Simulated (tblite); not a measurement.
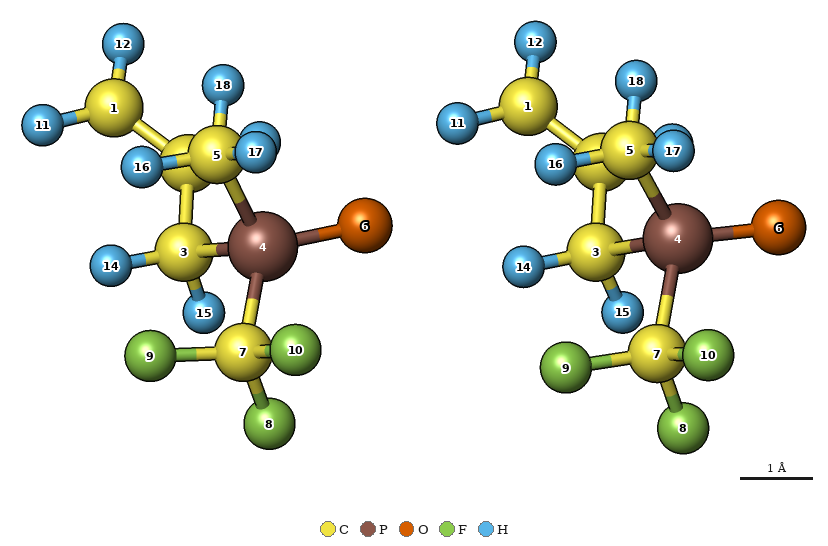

Two geometries of C5H8F3OP, drawn at one scale. One is the start of a relaxation, the other its converged end. Style: ball-and-stick. Shown from a free direction.

The calculation used tblite, GFN2-xTB geometry optimisation, gas phase. 

Question: Which geometry has the lower energy?

Answer: The right one is the relaxed one. An F atom moves most after the best rigid fit: 0.19 Å. Largest moves by element: F 0.19 Å, P 0.13 Å, H 0.09 Å, C 0.07 Å, O 0.03 Å. Among the contacts that change: C–P 1.737 → 1.893 Å, O–P 1.521 → 1.460 Å, C–P 1.798 → 1.838 Å, C–P 1.788 → 1.823 Å. Among the angles between lasting bonds that change: P–C–F 106.5° → 113.7°, O–P–C 116.7° → 110.8°, C–P–O 111.0° → 115.8°. The energy falls by 16.3 kcal/mol in 33 geometry steps.

Cost: the GFN2-xTB geometry optimisation behind this (18 atoms in its input) took 0.22 s (wall time) on one thread of Arm Neoverse V2, with a peak memory of 0.18 GiB. The host was shared with other jobs.
